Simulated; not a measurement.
# Bands of H-GeGe-H chair 4 layers along high-symmetry lines

H-GeGe-H chair 4 layers, a = 4.048 Å in the plane. These bands were computed with PBE (a plane-wave cutoff of 420 eV and 12 × 12 × 1 k-points). Zero is the top of the valence band.

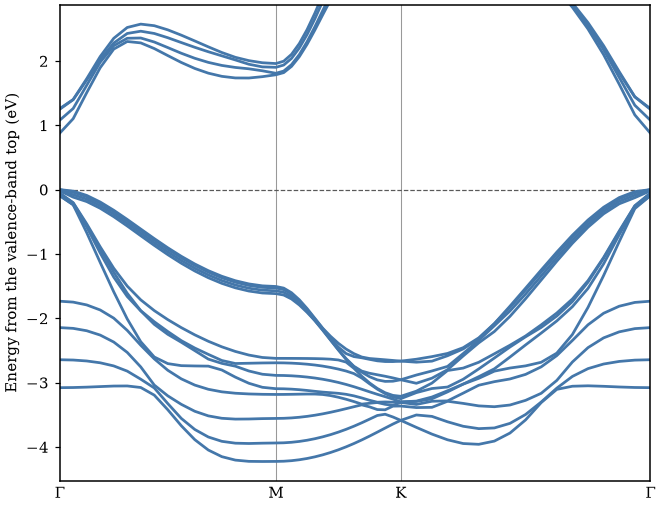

Both band edges lie at Γ on this path. The gap is 0.88 eV and direct on this path, to within 0.01 eV. The uppermost set of filled bands, 12 in number, spans 4.2 eV on these lines. Gaps from PBE tend to fall short of measured ones, often by a third or more. The run leaves out spin–orbit coupling, which splits some of these bands by up to a few tenths of an eV.

| point | highest filled (eV) | lowest empty (eV) | difference (eV) |
| --- | --- | --- | --- |
| Γ | 0.00 | 0.88 | 0.88 |
| M | −1.51 | 1.78 | 3.29 |
| K | −2.67 | 3.49 | 6.16 |

Some of these levels lie outside the frame of the plot.

Measured cost: 25 s on 4 threads of Intel Xeon Platinum 8488C (Sapphire Rapids), shared host (SCF, bands and DOS, PBE-D3(BJ), GeH, 16 atoms, k-mesh 12×12×1, cutoff 420 eV).
